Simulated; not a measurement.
# CH$_{6}$BKSi: what the fields show

Input file:

```
crystal:
  periodic: [false, false, false]
  atoms:
    - {symbol: C, position_ang: [-0.202457, -0.303067, 0.486163]}
    - {symbol: B, position_ang: [0.215153, 1.032408, 0.021095]}
    - {symbol: K, position_ang: [2.476764, -0.596753, -0.674871]}
    - {symbol: Si, position_ang: [0.525809, -1.170056, 1.923570]}
    - {symbol: H, position_ang: [-0.408469, 1.705396, -0.783664]}
    - {symbol: H, position_ang: [1.312108, 1.505722, 0.369188]}
    - {symbol: H, position_ang: [-1.183126, -0.687834, 0.161163]}
    - {symbol: H, position_ang: [0.468830, -2.678307, 1.855873]}
    - {symbol: H, position_ang: [2.023572, -0.878642, 1.982077]}
    - {symbol: H, position_ang: [0.039005, -0.833021, 3.304886]}
basis:
  gaussian: {orbitals: def2-TZVPD}
total_charge: 0
hamiltonian: {xc: pbe0}
output: {forces: true, orbitals: {seedname: orbitals}}
```

Command:

```sh
dft run input.yaml --threads 2 --pin off --max-ram 4350MiB --events-out events.jsonl --progress --plain --runs-dir runs
```

Geometry: r2SCAN-D4/def2-SVP.

Method: isolated molecule in a Gaussian basis; Kohn-Sham density functional theory, functional PBE0.

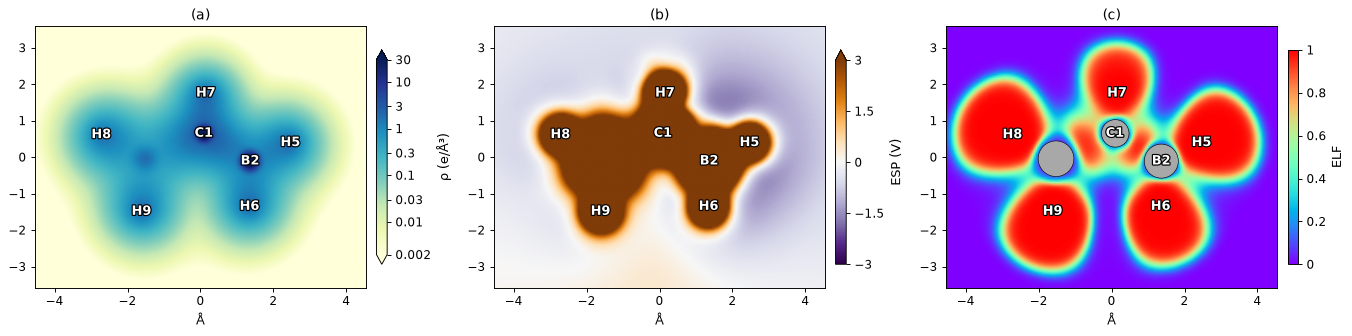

Figure 1. (a) total electron density; (b) molecular electrostatic potential; (c) electron localisation function on the plane of atoms C1, B2 and H6. Grey discs cover the atomic cores in the ELF map.

Question: Read the bonding off the picture.

Answer: Atoms in the plane: C, B and H.
C–B (1.47 Å): ρ is about 1.6 e/Å³ halfway; the ELF peaks at about 0.95 between the atoms (localised, covalent bonding).
C–H (1.10 Å): ρ is about 1.9 e/Å³ halfway; the ELF climbs to about 1 towards the hydrogen, as it does in any bond to H: a covalent bond by its length.
B–H (1.22 Å): ρ at the midpoint is about 1.2 e/Å³; the ELF climbs to about 1 towards the hydrogen; a covalent bond by its length.
In this plane, outside the dense part of the molecule, the potential is most negative (−1.6 V) near H5.

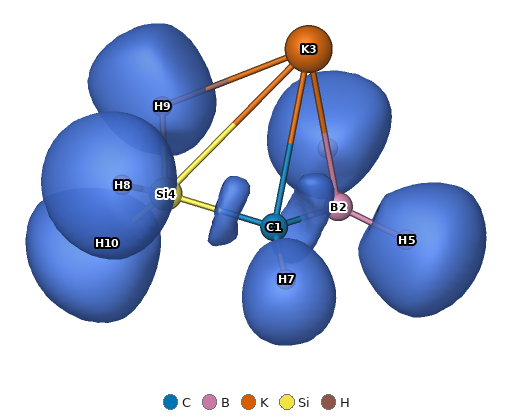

Figure 2. Isosurface of the electron localisation function at 0.85 (blue), seen at an oblique angle. Only the valence region is drawn (cores and ρ < 0.01 e/Å³ removed).

Question: Where are the electrons localised?

Answer: The ELF exceeds this value in one region between bonded B–C atoms (shared pairs), one region between bonded C–Si atoms (shared pairs) and six regions around hydrogen nuclei.


 C–Si (1.83 Å): the ELF peaks at about 0.95 between the atoms, as expected for localised, covalent bonding.

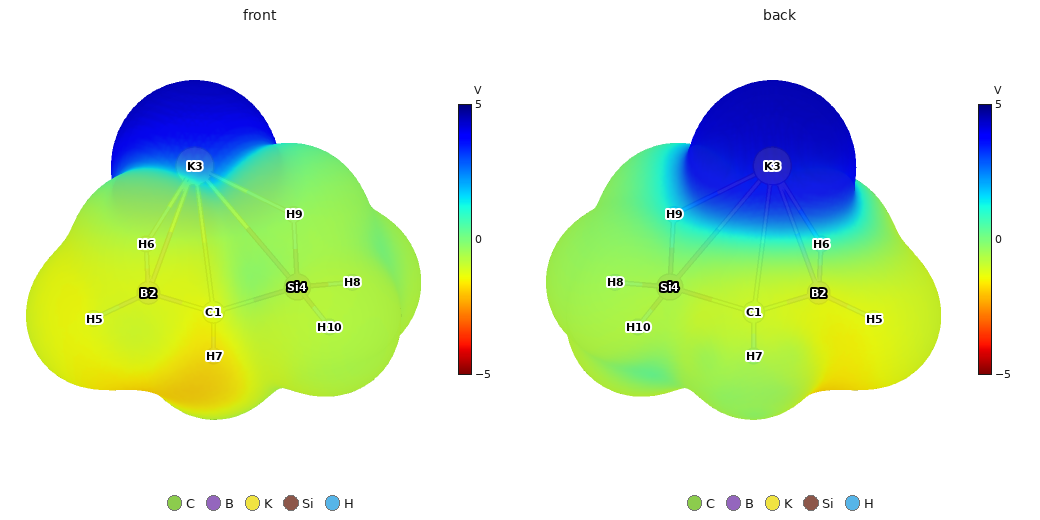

Figure 3. The electrostatic potential painted on the density surface at 0.002 e/bohr³, seen from the front and from behind; the colour scale runs from red (negative) to blue (positive).

Question: Where is the surface potential most negative and most positive?

Answer: The most negative region (about −1.9 V, or −44 kcal/mol for a unit charge) lies over C1, the most positive (about +4.5 V, or +104 kcal/mol for a unit charge) over K3.

Question: What dipole moment does the calculation give?

Answer: Its dipole moment is 8.89 D.

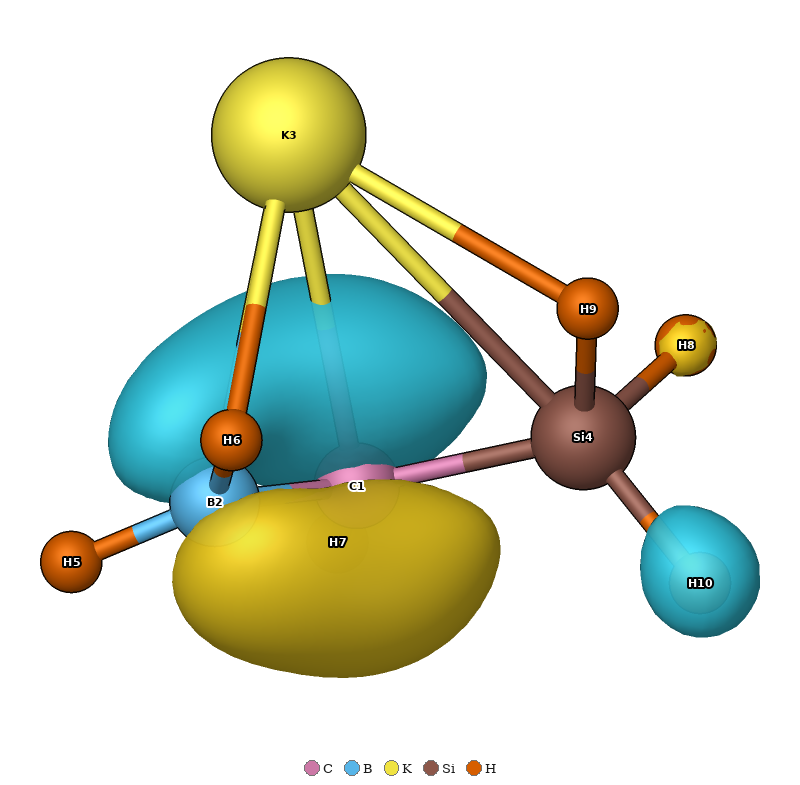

Figure 4. The HOMO at ±0.15 Å⁻³ᐟ² (yellow and cyan are the two phases), seen at a tilt.

Question: Describe this orbital and give its energy.

Answer: By Hirshfeld shares it lies mainly on C1 (about 45 %) and B2 (about 25 %). Its energy is −5.38 eV.

Cost: the run behind this (10 atoms in its input) took 6.3 s on 2 threads of Arm Neoverse V2. The host was shared, and the program was a development build.
